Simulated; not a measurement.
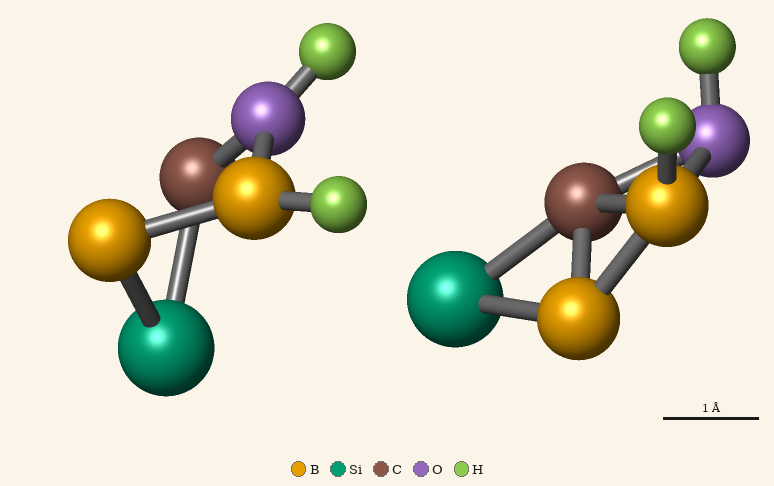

Two geometries of CH2B2OSi, drawn at one scale. One is the start of a relaxation, the other its converged end. Style: ball-and-stick. Shown from a free direction.

The calculation used RKS PBE-D4/def2-SVP. (force threshold 0.03 eV/Å; at most 250 steps)

Q: Which geometry has the lower energy?

A: The right one is the relaxed one. After 20 accepted moves (21 points after the start) the energy has fallen by 3.196 eV. Largest force component: 3.6 eV/Å at the start, 0.018 eV/Å at the end. The line search rejected the trial step at point 18 of the run, counted from 0. The largest moves after the best rigid fit, 1.22 Å, are those of B and Si atoms. By element the largest moves are B 1.22 Å, Si 1.21 Å, H 1.03 Å, C 0.71 Å, O 0.68 Å. Some distances before and after: B–Si 2.512 → 3.215 Å, B–C 2.140 → 1.518 Å, B–C 2.195 → 1.692 Å, C–O 1.303 → 1.503 Å. New bonds form, among them: B–C (2.14 → 1.52 Å). Among the angles between lasting bonds that change: Si–C–O 114.6° → 158.0°, C–O–B 103.9° → 65.1°, Si–B–B 90.5° → 123.8°.

The run behind this (7 atoms in its input) took 27 s of wall time on 2 threads of AMD EPYC 7R32. Command: `dft run in.yaml --threads 2 --pin off --events-out ev --progress --plain --max-ram 4352MiB`. The host was shared, and the program was a development build.
